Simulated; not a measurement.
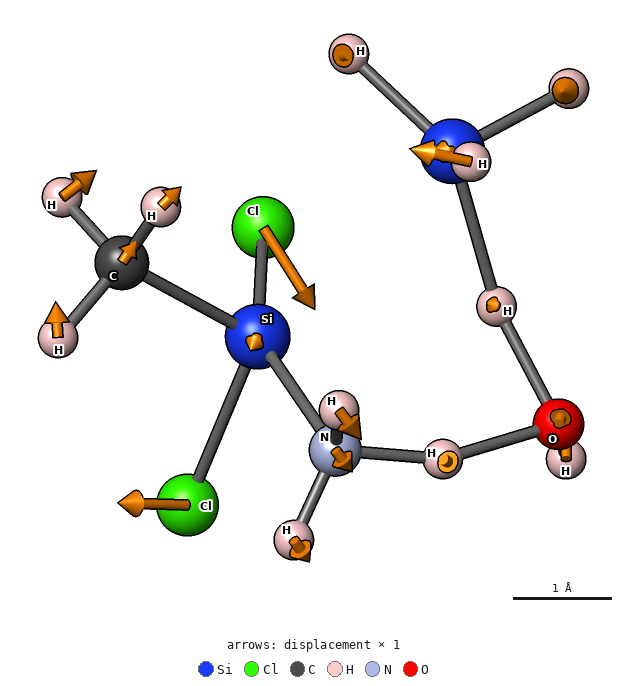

A constrained relaxation of CH$_{11}$Cl$_{2}$NOSi$_{2}$. The starting structure is drawn; orange arrows show the displacements, at their true length. The two geometries are superimposed by the best rigid fit.

The picture is a ball-and-stick view, seen face on.

The reaction that was planned forms Si1–N7, H6–O9, Si2–H8 and breaks Si1–Si2, H6–N7, H8–O9 (atoms numbered from 1 in input order).

The calculation used RKS PBE0-D4/def2-SVP. Settings: held fixed: the distance between atoms 1 (Si) and 7 (N), the distance between atoms 6 (H) and 9 (O), the distance between atoms 2 (Si) and 8 (H), the distance between atoms 1 (Si) and 2 (Si), the distance between atoms 6 (H) and 7 (N), the distance between atoms 8 (H) and 9 (O), counting from 1; force threshold 0.04 eV/Å; at most 150 steps.

> Which element moves most?

Chlorine: up to 1.01 Å, against 0.68 Å for hydrogen.

> Describe the change and its energy.

The energy falls by 35.7 kJ/mol in 16 accepted moves (18 points after the start). Largest force component left free by the constraints: 1.1 eV/Å at the start, 0.018 eV/Å at the end. The line search rejected the trial steps at points 12, 17 of the run, counted from 0. The largest move after the best rigid fit is that of a Cl atom, 1.01 Å. Largest moves by element: Cl 1.01 Å, H 0.68 Å, N 0.32 Å, Si 0.28 Å, O 0.27 Å, C 0.27 Å. Among the contacts that change: Cl–Si 2.089 → 2.137 Å, Cl–Si 2.119 → 2.078 Å, C–Si 1.903 → 1.866 Å, H–Si 1.464 → 1.499 Å. Among the angles between lasting bonds that change: Cl–Si–N 152.8° → 117.2°, C–Si–N 98.9° → 117.1°, Cl–Si–C 106.3° → 122.4°. The run took about 40 s of wall time on a shared GPU.

Hardware used: one NVIDIA H100 GPU, with 4 threads of AMD EPYC 7R13. The host and GPU were shared with other jobs. The program was a development build.
